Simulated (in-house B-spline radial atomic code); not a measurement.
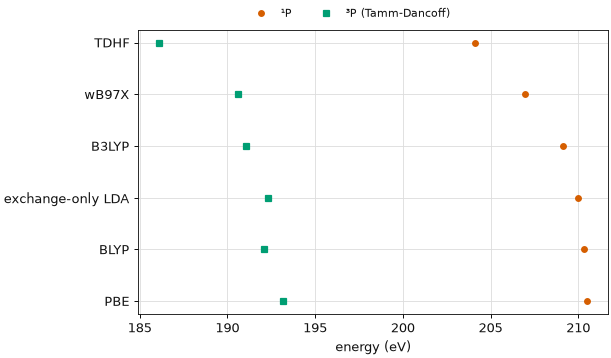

The closed-shell system No⁴⁰⁺, [Kr] 4d10 4f14 5s2. All runs are linear response, scalar-relativistic (spin-free X2C), without spin-orbit coupling, computed with an in-house B-spline radial code. The plot shows the lowest ¹P (full response) and ³P (Tamm-Dancoff) excitations, 5s→5p, by B3LYP, BLYP, PBE, TDHF, exchange-only LDA and wB97X.

**How far do the methods spread?**

The ¹P energy runs from 204.1 eV (TDHF) to 210.5 eV (PBE), the ³P energy from 186.1 eV (TDHF) to 193.2 eV (PBE). The gap between the two (full singlet less Tamm-Dancoff triplet) is smallest for wB97X (16.3 eV) and largest for BLYP (18.3 eV).

Run times: 6 timed runs behind this needed 3.2 to 5.7 s of wall time each (median 4.1 s), on one thread of Arm Neoverse N1. The hosts were shared, so the times are rough.
